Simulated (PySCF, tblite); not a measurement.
# C17H15+, a complex of two parts as drawn: infrared bands, NMR shifts and interaction energy, part 2 of 4

tblite 0.8.0 and PySCF 2.14.0. Atoms count from 0, parts from 1. Earlier steps stand in the parts before.

### Step 4. NMR shieldings: PBE0/pcSseg-1

What the job is given:

```
{"job": {"kind": "nmr", "xc": "PBE0", "basis": "pcSseg-1"}, "charge": 1, "multiplicity": 1, "parts": [{"atoms": "0-17", "charge": 0, "multiplicity": 1}, {"atoms": "18-31", "charge": 1, "multiplicity": 1}]}
C      2.241482     0.844496     0.525517
C      1.937459    -0.098418    -0.389707
C      0.545030    -0.426121    -0.302627
C     -0.079266    -1.361404    -1.124994
C     -1.413041    -1.731283    -1.140117
C     -2.454752    -1.264797    -0.339598
C     -2.423506    -0.323773     0.677960
C     -1.342276     0.414627     1.157884
C     -0.029934     0.377994     0.735625
C      1.053439     1.204921     1.332363
H      3.209436     1.279388     0.695935
H      2.612743    -0.547405    -1.094297
H      0.566035    -1.850312    -1.845129
H     -1.686211    -2.481242    -1.872064
H     -3.424547    -1.704185    -0.539260
H     -3.369869    -0.131057     1.167419
H     -1.557529     1.102928     1.966611
H      0.836406     2.280566     1.293662
C      2.521202     1.613012     3.356241
C      1.292202     0.915700     2.871242
C      0.182043     1.416876     3.733159
C     -0.227839     2.696356     3.759437
C      0.397386     3.797462     3.092758
C      1.732811     3.907682     2.872090
C      2.706822     2.940211     3.273889
H      3.302814     0.987536     3.762061
H      1.403032    -0.165011     2.983171
H     -0.311052     0.685246     4.357416
H     -1.101962     2.943715     4.347468
H     -0.228916     4.657006     2.893061
H      2.115100     4.849374     2.501485
H      3.672746     3.340248     3.552174
```

With the program's defaults for keys left out, this is: GIAO PBE0/pcSseg-1 NMR shielding, non-relativistic, gas phase.

The program printed:

```text
coarse grid: 27768 points
cycle   1  E = -655.4989454012  dE =  3.456e+00  |g| = 3.899e-01  |ddm| = 5.860e+00
cycle   2  E = -655.4901335838  dE =  8.812e-03  |g| = 4.388e-01  |ddm| = 1.193e+00
cycle   3  E = -655.5406064210  dE = -5.047e-02  |g| = 1.181e-01  |ddm| = 6.710e-01
cycle   4  E = -655.5437631731  dE = -3.157e-03  |g| = 5.238e-02  |ddm| = 1.954e-01
cycle   5  E = -655.5444404082  dE = -6.772e-04  |g| = 1.552e-02  |ddm| = 7.120e-02
cycle   6  E = -655.5445011038  dE = -6.070e-05  |g| = 4.276e-03  |ddm| = 2.227e-02
cycle   7  E = -655.5445055834  dE = -4.480e-06  |g| = 1.571e-03  |ddm| = 5.736e-03
final grid: 271120 points
cycle   8  E = -655.6475514229  dE = -1.084e-04  |g| = 9.964e-03  |ddm| = 1.112e-01
cycle   9  E = -655.6475462121  dE =  5.211e-06  |g| = 1.101e-02  |ddm| = 2.464e-02
cycle  10  E = -655.6475770395  dE = -3.083e-05  |g| = 2.763e-03  |ddm| = 1.383e-02
cycle  11  E = -655.6475791497  dE = -2.110e-06  |g| = 6.489e-04  |ddm| = 3.595e-03
cycle  12  E = -655.6475792616  dE = -1.119e-07  |g| = 1.744e-04  |ddm| = 1.057e-03
cycle  13  E = -655.6475792689  dE = -7.340e-09  |g| = 5.203e-05  |ddm| = 2.867e-04
cycle  14  E = -655.6475792695  dE = -6.087e-10  |g| = 2.100e-05  |ddm| = 7.510e-05
converged SCF energy = -655.6475792695

GIAO shielding tensors (ppm)
atom      isotropic    diamagn.    paramagn.     s11        s22        s33       span
  0 C        7.340     260.556    -253.216   -110.054    -16.284    148.356    258.410
  1 C       45.309     251.733    -206.424    -46.920     45.998    136.847    183.767
  2 C       12.403     258.679    -246.277    -75.271    -25.131    137.610    212.881
  3 C       37.884     253.599    -215.715    -65.157     16.823    161.985    227.142
  4 C       31.097     258.063    -226.966    -84.319      7.913    169.697    254.016
  5 C       32.570     257.584    -225.015    -81.983     11.997    167.695    249.678
  6 C       35.434     257.774    -222.340    -78.135     15.027    169.409    247.543
  7 C       36.737     255.305    -218.567    -66.489      8.099    168.602    235.091
  8 C        4.623     260.738    -256.114    -76.963    -57.979    148.812    225.775
  9 C      131.974     255.137    -123.162    107.739    131.785    156.398     48.659
 10 H       23.107      35.513     -12.407     19.185     20.137     29.998     10.813
 11 H       23.974      33.402      -9.428     20.532     23.933     27.457      6.925
 12 H       22.637      32.431      -9.794     17.263     22.623     28.026     10.763
 13 H       22.634      29.176      -6.542     18.113     22.909     26.881      8.769
 14 H       22.729      28.439      -5.710     18.031     23.026     27.130      9.099
 15 H       22.842      29.902      -7.060     17.861     22.471     28.195     10.334
 16 H       22.008      35.797     -13.789     13.983     20.389     31.652     17.670
 17 H       26.793      35.678      -8.885     19.822     25.583     34.975     15.153
 18 C       59.466     259.882    -200.415    -17.949     37.214    159.133    177.082
 19 C      137.720     241.115    -103.395    117.865    139.113    156.182     38.317
 20 C       62.990     259.646    -196.656    -17.452     43.603    162.820    180.272
 21 C       49.766     255.708    -205.942    -61.630     47.478    163.450    225.080
 22 C       45.232     256.703    -211.471    -68.357     37.591    166.461    234.818
 23 C       41.509     255.974    -214.464    -73.234     30.873    166.888    240.123
 24 C       48.979     253.874    -204.894    -61.146     44.652    163.432    224.578
 25 H       25.721      28.598      -2.876     20.518     25.803     30.843     10.325
 26 H       28.629      31.885      -3.255     25.640     28.294     31.955      6.315
 27 H       25.697      30.927      -5.230     21.216     25.260     30.615      9.399
 28 H       24.189      28.195      -4.006     21.166     24.427     26.974      5.808
 29 H       23.939      29.403      -5.464     20.039     25.322     26.456      6.418
 30 H       23.805      28.140      -4.335     20.088     24.832     26.495      6.407
 31 H       24.189      24.763      -0.574     21.168     24.607     26.791      5.623

== part 1 alone, relaxed ==
coarse grid: 15824 points
cycle   1  E = -385.2172190262  dE =  1.975e+00  |g| = 3.950e-01  |ddm| = 4.526e+00
cycle   2  E = -385.1899785505  dE =  2.724e-02  |g| = 5.018e-01  |ddm| = 1.214e+00
cycle   3  E = -385.2529537817  dE = -6.298e-02  |g| = 1.912e-01  |ddm| = 7.175e-01
cycle   4  E = -385.2644863974  dE = -1.153e-02  |g| = 3.437e-02  |ddm| = 2.337e-01
cycle   5  E = -385.2647942733  dE = -3.079e-04  |g| = 1.452e-02  |ddm| = 5.208e-02
cycle   6  E = -385.2648448748  dE = -5.060e-05  |g| = 3.330e-03  |ddm| = 1.516e-02
cycle   7  E = -385.2648475202  dE = -2.645e-06  |g| = 5.376e-04  |ddm| = 3.434e-03
final grid: 155056 points
cycle   8  E = -385.3236782901  dE = -3.911e-05  |g| = 7.637e-03  |ddm| = 6.506e-02
cycle   9  E = -385.3236770447  dE =  1.245e-06  |g| = 8.047e-03  |ddm| = 2.127e-02
cycle  10  E = -385.3236941077  dE = -1.706e-05  |g| = 1.536e-03  |ddm| = 1.153e-02
cycle  11  E = -385.3236947046  dE = -5.969e-07  |g| = 3.537e-04  |ddm| = 1.826e-03
cycle  12  E = -385.3236947301  dE = -2.549e-08  |g| = 2.060e-04  |ddm| = 5.588e-04
cycle  13  E = -385.3236947431  dE = -1.306e-08  |g| = 3.574e-05  |ddm| = 2.467e-04
cycle  14  E = -385.3236947434  dE = -2.866e-10  |g| = 1.768e-05  |ddm| = 5.111e-05
converged SCF energy = -385.3236947434

GIAO shielding tensors (ppm)
atom      isotropic    diamagn.    paramagn.     s11        s22        s33       span
  0 C       43.368     255.518    -212.150    -52.424     18.168    164.360    216.784
  1 C       63.925     249.063    -185.138    -13.173     52.092    152.857    166.030
  2 C       42.754     253.882    -211.128    -49.554     18.472    159.343    208.897
  3 C       42.656     250.647    -207.991    -59.377     30.388    156.957    216.334
  4 C       59.500     255.216    -195.716    -46.752     59.420    165.832    212.584
  5 C       42.107     254.160    -212.053    -75.249     37.141    164.428    239.677
  6 C       59.488     255.206    -195.718    -46.776     59.417    165.824    212.600
  7 C       42.651     250.646    -207.995    -59.372     30.349    156.977    216.348
  8 C       42.780     253.876    -211.095    -49.586     18.578    159.348    208.934
  9 C       63.974     249.047    -185.073    -13.031     52.046    152.908    165.940
 10 H       23.360      30.474      -7.113     19.887     24.230     25.965      6.078
 11 H       23.949      32.223      -8.273     19.386     25.428     27.035      7.649
 12 H       22.965      31.134      -8.169     16.910     23.322     28.664     11.753
 13 H       24.132      29.234      -5.102     18.742     25.434     28.220      9.478
 14 H       23.573      28.581      -5.007     18.409     24.224     28.087      9.679
 15 H       24.132      29.228      -5.096     18.736     25.435     28.225      9.489
 16 H       22.964      31.124      -8.159     16.916     23.324     28.653     11.738
 17 H       23.951      32.220      -8.269     19.384     25.433     27.036      7.652

== part 2 alone, relaxed ==
coarse grid: 11944 points
cycle   1  E = -270.2523317136  dE =  1.347e+00  |g| = 1.234e-01  |ddm| = 3.649e+00
cycle   2  E = -270.2578577033  dE = -5.526e-03  |g| = 2.431e-02  |ddm| = 4.085e-01
cycle   3  E = -270.2579553366  dE = -9.763e-05  |g| = 1.659e-02  |ddm| = 4.330e-02
cycle   4  E = -270.2580281562  dE = -7.282e-05  |g| = 2.930e-03  |ddm| = 1.937e-02
cycle   5  E = -270.2580299887  dE = -1.832e-06  |g| = 7.578e-04  |ddm| = 2.815e-03
final grid: 116064 points
cycle   6  E = -270.2992057030  dE = -2.898e-05  |g| = 6.394e-03  |ddm| = 3.706e-02
cycle   7  E = -270.2992057866  dE = -8.368e-08  |g| = 6.427e-03  |ddm| = 1.222e-02
cycle   8  E = -270.2992165638  dE = -1.078e-05  |g| = 1.298e-03  |ddm| = 6.445e-03
cycle   9  E = -270.2992170587  dE = -4.949e-07  |g| = 2.970e-04  |ddm| = 1.454e-03
cycle  10  E = -270.2992170844  dE = -2.567e-08  |g| = 4.345e-05  |ddm| = 2.944e-04
cycle  11  E = -270.2992170846  dE = -2.482e-10  |g| = 2.985e-05  |ddm| = 6.395e-05
converged SCF energy = -270.2992170846

GIAO shielding tensors (ppm)
atom      isotropic    diamagn.    paramagn.     s11        s22        s33       span
  0 C       24.082     255.950    -231.868    -92.820     -4.318    169.384    262.204
  1 C       24.054     255.958    -231.904    -92.890     -4.296    169.349    262.238
  2 C       24.065     255.946    -231.881    -92.837     -4.345    169.377    262.214
  3 C       24.067     255.942    -231.875    -92.820     -4.350    169.371    262.191
  4 C       24.072     255.952    -231.880    -92.834     -4.321    169.372    262.206
  5 C       24.064     255.965    -231.900    -92.905     -4.267    169.365    262.270
  6 C       24.107     255.955    -231.848    -92.805     -4.273    169.399    262.205
  7 H       22.071      28.639      -6.569     17.928     21.410     26.874      8.945
  8 H       22.066      28.634      -6.568     17.924     21.407     26.869      8.945
  9 H       22.068      28.632      -6.564     17.922     21.411     26.872      8.950
 10 H       22.067      28.631      -6.564     17.924     21.409     26.867      8.943
 11 H       22.069      28.636      -6.567     17.927     21.409     26.871      8.944
 12 H       22.070      28.642      -6.572     17.925     21.408     26.877      8.952
 13 H       22.072      28.641      -6.569     17.926     21.413     26.877      8.951
```

Run time: 3.4 min. Hardware: 1 thread of Arm Neoverse V2, shared host; peak memory 2.4 GiB.

Shifts follow as δ = σ(reference) − σ, with reference shieldings (ppm) from runs at the same level and on the same kind of geometry: $^{1}$H TMS 31.72, $^{13}$C TMS 186.9. The references are single molecules in the gas phase.

```tsv
atoms	environment	σ (ppm)	δ (ppm)
C8	carbon bonded to 3 C	4.6	182.3
C0	carbon bonded to 2 C, H	7.3	179.6
C2	carbon bonded to 3 C	12.4	174.5
C4	carbon bonded to 2 C, H	31.1	155.8
C5	carbon bonded to 2 C, H	32.6	154.4
C6	carbon bonded to 2 C, H	35.4	151.5
C7	carbon bonded to 2 C, H	36.7	150.2
C3	carbon bonded to 2 C, H	37.9	149.0
C23	carbon bonded to 2 C, H	41.5	145.4
C22	carbon bonded to 2 C, H	45.2	141.7
C1	carbon bonded to 2 C, H	45.3	141.6
C24	carbon bonded to 2 C, H	49.0	137.9
C21	carbon bonded to 2 C, H	49.8	137.2
C18	carbon bonded to 2 C, H	59.5	127.5
C20	carbon bonded to 2 C, H	63.0	123.9
C9	carbon bonded to 3 C, H	132.0	55.0
C19	carbon bonded to 3 C, H	137.7	49.2
H16	hydrogen on a carbon bonded to 2 C	22.01	9.71
H13	hydrogen on a carbon bonded to 2 C	22.63	9.08
H12	hydrogen on a carbon bonded to 2 C	22.64	9.08
H14	hydrogen on a carbon bonded to 2 C	22.73	8.99
H15	hydrogen on a carbon bonded to 2 C	22.84	8.88
H10	hydrogen on a carbon bonded to 2 C	23.11	8.61
H30	hydrogen on a carbon bonded to 2 C	23.80	7.91
H29	hydrogen on a carbon bonded to 2 C	23.94	7.78
H11	hydrogen on a carbon bonded to 2 C	23.97	7.74
H28	hydrogen on a carbon bonded to 2 C	24.19	7.53
H31	hydrogen on a carbon bonded to 2 C	24.19	7.53
H27	hydrogen on a carbon bonded to 2 C	25.70	6.02
H25	hydrogen on a carbon bonded to 2 C	25.72	6.00
H17	hydrogen on a carbon bonded to 3 C	26.79	4.92
H26	hydrogen on a carbon bonded to 3 C	28.63	3.09
```

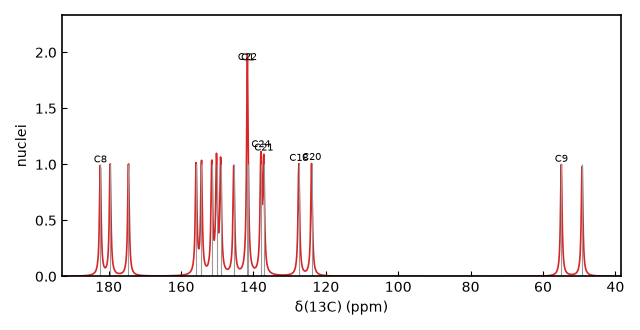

$^{13}$C lines at the computed shifts, without couplings. Lines are broadened to a width of 0.53 ppm (Lorentzian).

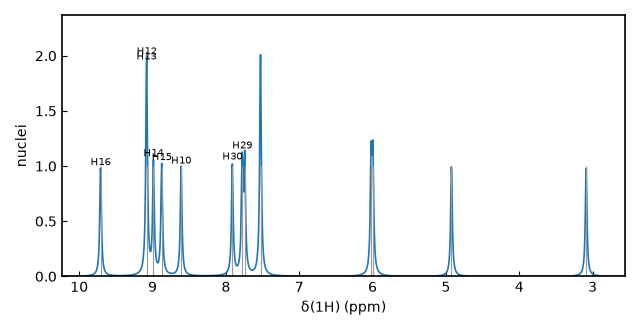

$^{1}$H lines at the computed shifts, without couplings. Lines are broadened to a width of 0.03 ppm (Lorentzian).

The run also stored atomic charges by several schemes (e):

```tsv
atoms	Mulliken	IAO	Hirshfeld	ESP fit
C0	0.05	-0.06	0.02	0.14
C1	0.04	-0.17	-0.03	-0.43
C2	-0.14	0.06	0.05	0.36
C3	0.04	-0.09	0.02	-0.26
C4	-0.02	-0.08	0.02	0.01
C5	-0.04	-0.09	0.02	-0.12
C6	-0.01	-0.09	0.02	-0.07
C7	0.07	-0.09	0.01	-0.07
C8	-0.11	0.07	0.06	0.15
C9	-0.19	-0.14	-0.03	-0.45
C18	-0.06	-0.14	-0.02	-0.26
C19	-0.20	-0.11	-0.01	0.20
C20	-0.09	-0.15	-0.03	-0.27
C21	-0.07	-0.16	-0.04	-0.01
C22	-0.13	-0.16	-0.03	-0.18
C23	-0.12	-0.15	-0.02	-0.14
C24	-0.07	-0.16	-0.03	-0.05
```

IAO charges:

C0 -0.06; C1 -0.17; C2 0.06; C3 -0.09; C4 -0.08; C5 -0.09; C6 -0.09; C7 -0.09; C8 0.07; C9 -0.14; H10 0.19; H11 0.18; H12 0.19; H13 0.19; H14 0.19; H15 0.19; H16 0.19; H17 0.19; C18 -0.14; C19 -0.11; C20 -0.15; C21 -0.16; C22 -0.16; C23 -0.15; C24 -0.16; H25 0.17; H26 0.16; H27 0.16; H28 0.17; H29 0.17; H30 0.17; H31 0.18

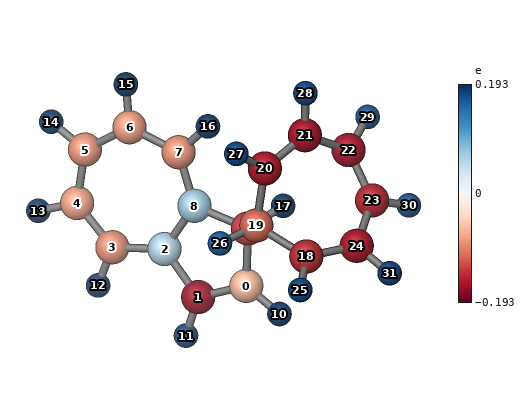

IAO charges, as colours on the atoms.

Mayer bond orders: C0–C1 1.65, C1–C2 1.17, C2–C3 1.32, C3–C4 1.48, C4–C5 1.40, C5–C6 1.47, C6–C7 1.40, C7–C8 1.47, C8–C9 1.04, C9–C0 1.10, C8–C2 1.20, C18–C19 1.03, C19–C20 1.03, C20–C21 1.74, C21–C22 1.21, C22–C23 1.66, C23–C24 1.20, C24–C18 1.75.

Ring of atoms C0, C1, C2, C8, C9: NICS(0) -1.6, NICS(1) -6.6, NICS(1)zz -10.8 ppm (means of both faces).

Ring of atoms C2, C3, C4, C5, C6, C7, C8: NICS(0) -5.4, NICS(1) -9.2, NICS(1)zz -22.2 ppm (means of both faces).

Ring of atoms C18, C19, C20, C21, C22, C23, C24: NICS(0) -5.0, NICS(1) -7.0, NICS(1)zz -16.9 ppm (means of both faces; NICS(1) differs between them: -8.9 and -5.1).

Against the parts alone, each relaxed by itself:

```tsv
atom	σ alone (ppm)	σ in the cluster	shift on binding (ppm)
C19	24.05	137.72	-113.67
C9	63.97	131.97	-68.00
C20	24.07	62.99	-38.93
C8	42.78	4.62	+38.16
C0	43.37	7.34	+36.03
H26	22.07	28.63	-6.56
H25	22.07	25.72	-3.65
H27	22.07	25.70	-3.63
H17	23.95	26.79	-2.84
```

[end of part 2 of 4]
